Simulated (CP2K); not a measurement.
# PM6 run of C3H2O2 (SMILES O=C1C=CO1)

What is the energy difference between two shapes of C3H2O2 at PM6? 

The results are computed with CP2K 2026.2.

3 further runs of the same task are left out: 1 that didn't finish, 2 set aside as unsound or not needed.

### 1 The system as given

C3H2O2 has 7 atoms, charge 0, and is taken as a singlet. SMILES: `O=C1C=CO1`. The shape is that of a GFN2-xTB optimisation.

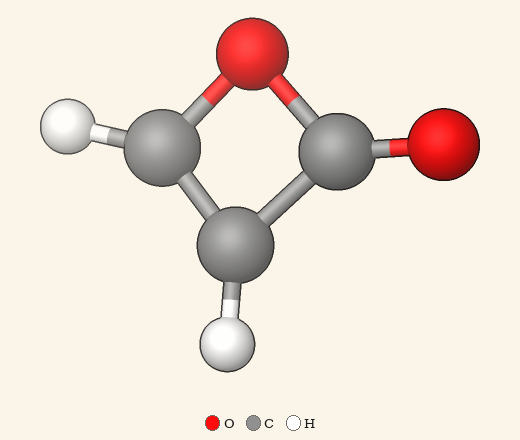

Viewed from a chosen angle; oxygen red, carbon grey, hydrogen white.

### 2 The energy at PM6

The input, job.inp:

```
&GLOBAL
 PROJECT_NAME job
 RUN_TYPE ENERGY
 PRINT_LEVEL MEDIUM
&END GLOBAL

&FORCE_EVAL
 METHOD QS
 &DFT
  CHARGE 0
  MULTIPLICITY 1
  &QS
   METHOD PM6
   EPS_DEFAULT 1.0E-10
   &SE
    &COULOMB
     CUTOFF [angstrom] 50
     RC_RANGE [angstrom] 0
    &END COULOMB
    &EXCHANGE
     CUTOFF [angstrom] 50
     RC_RANGE [angstrom] 0
    &END EXCHANGE
   &END SE
  &END QS
  &POISSON
   PERIODIC NONE
   POISSON_SOLVER ANALYTIC
  &END POISSON
  &SCF
   SCF_GUESS ATOMIC
   EPS_SCF 1.0E-06
   MAX_SCF 80
   ADDED_MOS 4
   &DIAGONALIZATION
    ALGORITHM STANDARD
   &END DIAGONALIZATION
   &MIXING
    METHOD DIRECT_P_MIXING
    ALPHA 0.4
   &END MIXING
  &END SCF
  &PRINT
   &MOMENTS
    PERIODIC F
    REFERENCE COM
    MAX_MOMENT 1
   &END MOMENTS
   &MO ON
    ENERGIES T
    OCCUPATION_NUMBERS T
    NDIGITS 6
    &EACH
     QS_SCF 0
    &END EACH
    ADD_LAST NUMERIC
   &END MO
   &HIRSHFELD OFF
   &END HIRSHFELD
  &END PRINT
 &END DFT
 &SUBSYS
  &CELL
   ABC [angstrom] 16.8 19.2 18.9
   PERIODIC NONE
  &END CELL
  &COORD
   O     -0.365090    -1.771100     1.236540
   C     -0.158330    -0.876470     0.501670
   C     -0.069440     0.612530     0.477080
   C      0.205970     0.480230    -0.824590
   O      0.139020    -0.918010    -0.888150
   H     -0.179030     1.400910     1.187900
   H      0.426900     1.071910    -1.690450
  &END COORD
  &TOPOLOGY
   &CENTER_COORDINATES
   &END CENTER_COORDINATES
  &END TOPOLOGY
 &END SUBSYS
&END FORCE_EVAL
```

Run with:

```sh
$ OMP_NUM_THREADS=1 cp2k.psmp -i job.inp -o job.out
```

Log:

```text
CP2K| version string:                                       CP2K version 2026.2
[...]
 GLOBAL| Method name                                                        CP2K
[...]
 GLOBAL| Run type                                                         ENERGY
[...]
                             - Atoms:                                          7
[...]
                             - Spherical basis functions:                     22
[...]
 Number of electrons:                                                         26
[...]
     1 P_Mix/Diag. 0.40E+00    0.0     0.80380006       -29.5034758713 -2.95E+01
[...]
    17 DIIS/Diag.  0.31E-06    0.0     0.00000091       -35.8299904205 -2.08E-11
  *** SCF run converged in    17 steps ***
  Core-core repulsion energy [eV]:                           1845.81125462246405
  Core Hamiltonian energy [eV]:                             -1610.58222960770127
  Two-electron integral energy [eV]:                        -2420.42529584670910
  Electronic energy [eV]:                                   -2820.79487753105559
  Total energy [eV]:                                         -974.98362290859177
  Atomic reference energy [eV]:                               974.26872327869012
  Heat of formation [kcal/mol]:                               -16.48597841653439
[...]
 SE_DIPOLE| Moment [Debye]         -0.41658521      -3.18424057       1.09482779
 SE_DIPOLE| Derivative [a.u.]       0.00000000       0.00000000       0.00000000
 ENERGY| Total FORCE_EVAL ( QS ) energy [hartree]            -35.829990420486453
[...]
```

It took 1.1 s on 1 thread of Intel Xeon Platinum 8375C at 2.90GHz (Ice Lake), shared host; peak memory 0.19 GiB.

### 3 The distorted shape, same level

The input, mol.inp:

```
&global
 project_name mol
 run_type ENERGY
 print_level MEDIUM
&end

&force_eval
 method QUICKSTEP
 &dft
  # Quickstep
  &qs
   method PM6
   eps_default 1.0E-10
   &se
    &coulomb
     cutoff [angstrom] 50
     rc_range [angstrom] 0
    &end
    &exchange
     cutoff [angstrom] 50
     rc_range [angstrom] 0
    &end
   &end
  &end
  &poisson
   periodic NONE
   poisson_solver ANALYTIC
  &end
  &scf
   scf_guess ATOMIC
   eps_scf 1.0E-06
   max_scf 80
   added_mos 4
   &diagonalization
    algorithm STANDARD
   &end
   &mixing
    method DIRECT_P_MIXING
    alpha 0.4
   &end
  &end
  # extra output
  &print
   &moments
    periodic F
    reference COM
    max_moment 1
   &end
   &mo ON
    energies T
    occupation_numbers T
    ndigits 6
    &each
     qs_scf 0
    &end
    add_last NUMERIC
   &end
   &hirshfeld OFF
   &end
  &end
 &end
 &subsys
  &cell
   abc 16.9 19.2 18.7
   periodic NONE
  &end
  &coord
   O     -0.299048    -1.761988     1.205664
   C     -0.254386    -0.783878     0.559046
   C     -0.117080     0.595064     0.386694
   C      0.237657     0.446252    -0.881183
   O      0.092159    -0.925340    -0.990008
   H     -0.258982     1.389071     1.185690
   H      0.631909     0.971593    -1.502921
  &end
  &topology
   &center_coordinates
   &end
  &end
 &end
&end
```

Run with:

```sh
$ OMP_NUM_THREADS=1 cp2k.psmp -i mol.inp > mol.out 2>&1
```

Log:

```text
CP2K| version string:                                       CP2K version 2026.2
[...]
 GLOBAL| Method name                                                        CP2K
[...]
 GLOBAL| Run type                                                         ENERGY
[...]
                             - Atoms:                                          7
[...]
                             - Spherical basis functions:                     22
[...]
 Number of electrons:                                                         26
[...]
     1 P_Mix/Diag. 0.40E+00    0.0     0.68921364       -29.4435530300 -2.94E+01
[...]
    19 DIIS/Diag.  0.17E-06    0.0     0.00000052       -35.8102699511 -1.83E-12
  *** SCF run converged in    19 steps ***
  Core-core repulsion energy [eV]:                           1847.52725444129487
  Core Hamiltonian energy [eV]:                             -1611.57365352739998
  Two-electron integral energy [eV]:                        -2420.80120512115082
  Electronic energy [eV]:                                   -2821.97425608797539
  Total energy [eV]:                                         -974.44700164668063
  Atomic reference energy [eV]:                               974.26872327869012
  Heat of formation [kcal/mol]:                                -4.11119715816726
[...]
 SE_DIPOLE| Moment [Debye]         -0.24315237      -3.16974016      -0.00409048
 SE_DIPOLE| Derivative [a.u.]       0.00000000       0.00000000       0.00000000
 ENERGY| Total FORCE_EVAL ( QS ) energy [hartree]            -35.810269951114520
[...]
```

Run time: 1.3 s. Hardware: 1 thread of Intel Xeon Platinum 8375C at 2.90GHz (Ice Lake), shared host; peak memory 0.18 GiB.

### 4 Results

At PM6:

```
                              quantity           value
             first shape: total energy    -35.82999 Eh
            first shape: dipole moment          3.39 D
              first shape: HOMO energy       -10.76 eV
              first shape: LUMO energy        -1.00 eV
            first shape: HOMO–LUMO gap         9.76 eV
        first shape: heat of formation  -16.5 kcal/mol
         distorted shape: total energy    -35.81027 Eh
        distorted shape: dipole moment          3.18 D
          distorted shape: HOMO energy       -10.65 eV
          distorted shape: LUMO energy        -1.11 eV
        distorted shape: HOMO–LUMO gap         9.54 eV
    distorted shape: heat of formation   -4.1 kcal/mol
energy change with the atoms displaced        0.537 eV
```

With the atoms displaced the energy rises by 0.54 eV (12.4 kcal/mol). The first shape isn't relaxed at this level, so the change isn't measured from a minimum.
